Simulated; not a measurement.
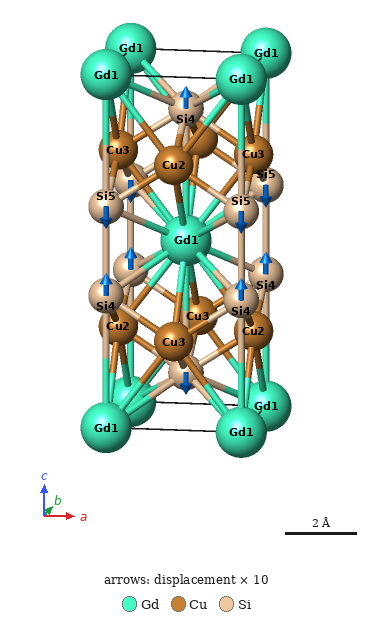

A relaxation of a crystal of GdCu₂Si₂ (built on the ThCr2Si2 type). The starting structure is drawn; blue arrows show the displacements (the part carried along by the change of the cell is left out), 10 times their true length.

Style: ball-and-stick. Shown: the conventional cell (2 times the calculation's cell), slightly off an axis. Lengths and directions refer to the drawn axes.

The calculation used an electronic-structure code, DFT PBEsol, scalar-relativistic, plane waves, PAW. Set-up: plane-wave cutoff 420 eV; k-point mesh 10 × 10 × 10; occupations gaussian; smearing width 0.05 eV; collinear spin; cell and atoms relaxed; force threshold 0.01 eV/Å; at most 60 steps.

**Atoms of which element are displaced furthest, and by how much?**

Silicon: up to 0.066 Å, against 0.000 Å for copper.

**What happened in the run?**

The energy falls by 0.187 eV per cell of the calculation in 4 accepted moves (5 points after the start). Largest force component: 1.2 eV/Å at the start, under 0.0001 eV/Å at the end. Pressure: −1.88 GPa at the start and 0.00 GPa at the end. The SCF was repeated once at an unchanged geometry on a basis and grid sized afresh for the cell, which shifted the energy by 0.6 meV per cell of the calculation at most. The largest moves relative to the cell, 0.066 Å, are those of Si4 and Si5. Si4 goes along +c. Cu and Gd stay in place. The volume changes by −2.3 %, with a = b 3.921 → 3.957 Å (+0.9 %), c 10.268 → 9.850 Å (−4.1 %). Among the contacts that change: Si4–Si5 2.588 → 2.350 Å, Gd1–Si4 3.840 → 3.750 Å, Gd1–Cu2 3.230 → 3.159 Å, Gd1–Si4 (another image) 3.060 → 3.034 Å. The space group stays I4/mmm (No. 139).

The PBEsol cell relaxation behind this (5 atoms in its input) took 38 s of wall time on 4 threads of Intel Xeon 6975P-C (Granite Rapids), with a peak memory of 0.84 GiB. Command: `dft run input.yaml --threads 4 --pin off --max-ram 8192MiB --backend cpu --events-out ev --progress --plain --runs-dir out`. The host was shared, so the time is rough. The program was a development build.
